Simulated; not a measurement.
# Si(111) ending in Cl, face by face

A Si(111) slab of 6 atomic planes whose upper face ends in Cl on 50 % of the surface atoms and hydrogen on the rest, and whose lower face ends in hydrogen (a = 3.840 Å in the plane for the 1 × 1 cell; the run's own cell, to which the k-points belong, is 2 × 2). Each panel weighs the states by their share in the outer region on that side and the vacuum beyond, unfolded onto the zone of the 1 × 1 surface cell. Computed with PBE (a plane-wave cutoff of 420 eV and 3 × 3 × 1 k-points). Zero is the highest filled state on the path.

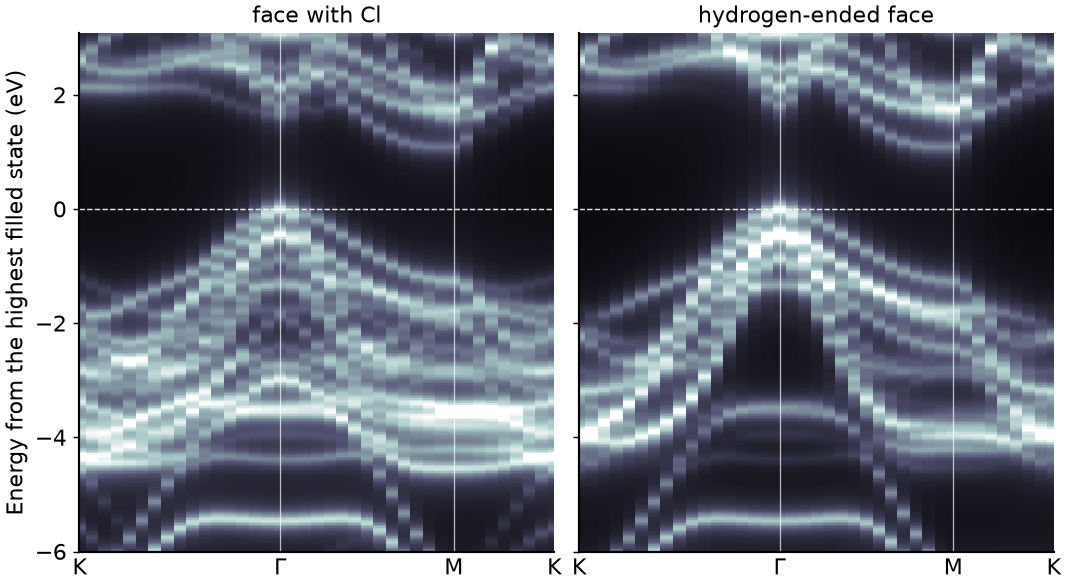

Some levels keep to one side. These, for example, have over 60 % of the weight in the outer layers of one face and under 10 % in those of the other:

| held by | point | energy (eV) | share there (%) | share at the other face (%) |
| --- | --- | --- | --- | --- |
| face with Cl | Γ | −2.98 | 98 | 0 |
| face with Cl | Γ | −2.73 | 98 | 0 |
| face with Cl | M | −3.48 | 69 | 5 |
| hydrogen-ended face | K | −3.98 | 67 | 7 |

The region with Cl holds one atomic plane of Si and that of the other face two, so Si's own bands carry less weight in the former. For comparison, half of the levels shown have more than 24 % of their weight in the outer layers with Cl and more than 21 % in those of the other face. In so thin a slab bulk bands appear as separate lines too, which reach both faces. For this picture levels are drawn 200 meV wide (full width at half height); bright means much weight. Each panel has its own colour scale. Spin–orbit coupling is left out.

Run time: 6.8 min on 4 threads of Intel Xeon at 2.50GHz (Skylake/Cascade Lake), shared host (SCF, states at listed k-points and DOS, PBE, Si12H3Cl, 32 atoms, k-mesh 3×3×1, cutoff 420 eV).
